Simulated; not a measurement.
## Electronic structure of F3HSi···NH3 in real space

Input

```
crystal:
  periodic: [false, false, false]
  atoms:
    - { symbol: Si, position_ang: [-0.822659, -0.876959, -0.316953] }
    - { symbol: H, position_ang: [0.533157, -1.344957, -0.219649] }
    - { symbol: F, position_ang: [-1.79248, -2.081804, -0.737455] }
    - { symbol: F, position_ang: [-1.357393, -0.29783, 1.079487] }
    - { symbol: F, position_ang: [-0.968054, 0.262403, -1.4375] }
    - { symbol: H, position_ang: [1.49601, 0.225621, 0.352871] }
    - { symbol: "N", position_ang: [1.343314, 1.224089, 0.478544] }
    - { symbol: H, position_ang: [0.620306, 1.313797, 1.190111] }
    - { symbol: H, position_ang: [0.9479, 1.575641, -0.389455] }
magnetization:
  spin_polarized: true
basis:
  gaussian: { orbitals: def2-SVP }
hamiltonian:
  xc: b3lyp
  dispersion: d4
relax:
  f_tol: 0.03
  max_steps: 50
output:
  orbitals: {}
```

Run with:

```sh
dft run input.yaml --threads 2 --pin off --max-ram 3072MiB --backend cpu --events-out ev --progress --plain --runs-dir out
```

The fields are those of the run's last geometry, not of the input's.

All numbers below come from UKS B3LYP-D4/def2-SVP.

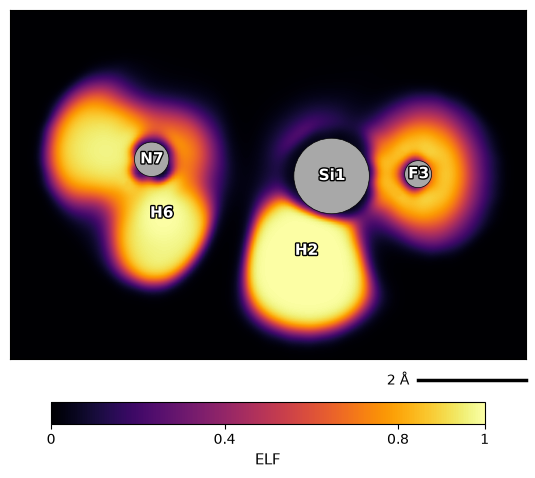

Figure 1. ELF on the plane of atoms H2, Si1 and F3. Grey discs cover the atomic cores.

Question: Interpret the plot.

Answer: Atoms in the plane: Si, H, F and N. Si1···N7 (3.35 Å): the ELF dips to about 0 between them; a non-bonded, intermolecular contact. Si–F (1.60 Å): the ELF peaks at about 0.85 in the valence shell of F, 0.6 Å from its nucleus, and is about 0.45 at the midpoint. N–H (1.02 Å): the ELF climbs to about 1 towards the hydrogen, as it does in any bond to H; a covalent bond by its length. Si–H (1.46 Å): the ELF climbs to about 1 towards the hydrogen. The ELF also peaks beside F3 and N7, away from the bonds: lone-pair regions.

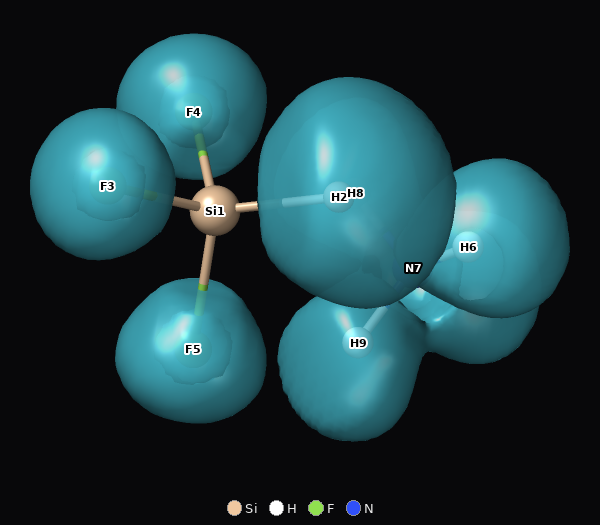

Figure 2. Isosurface of the ELF at 0.75 (cyan), seen at an oblique angle. Only the valence region is drawn (cores and ρ < 0.01 e/Å³ removed).

Question: Describe the localisation domains.

Answer: The ELF exceeds this value in one region around a hydrogen nucleus, three regions wrapped around F (its lone pairs, merged into a ring or cap) and one joined region spread over several atoms (H, N), in which their bonds and any lone pairs are merged.

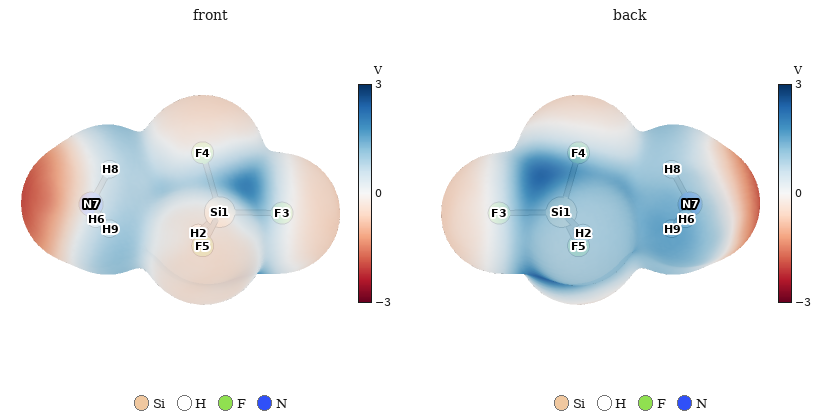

Figure 3. The molecular electrostatic potential painted on the density surface at 0.002 e/bohr³, seen from the front and from behind; the colour scale runs from red (negative) to blue (positive).

Question: Which sites attract a positive test charge, and which a negative one?

Answer: A positive charge is drawn to the negative regions and a negative charge to the positive ones. The most negative region (about −1.9 V) lies over N7, the most positive (about +2.3 V) over Si1. N7 is a likely acceptor of a hydrogen bond.

Run time: the B3LYP-D4/def2-SVP relaxation behind this (9 atoms in its input) took 14 s of wall time on 2 threads of Intel Xeon Platinum 8375C (Ice Lake), with a peak memory of 0.28 GiB. The host was shared with other jobs. The program was a development build.
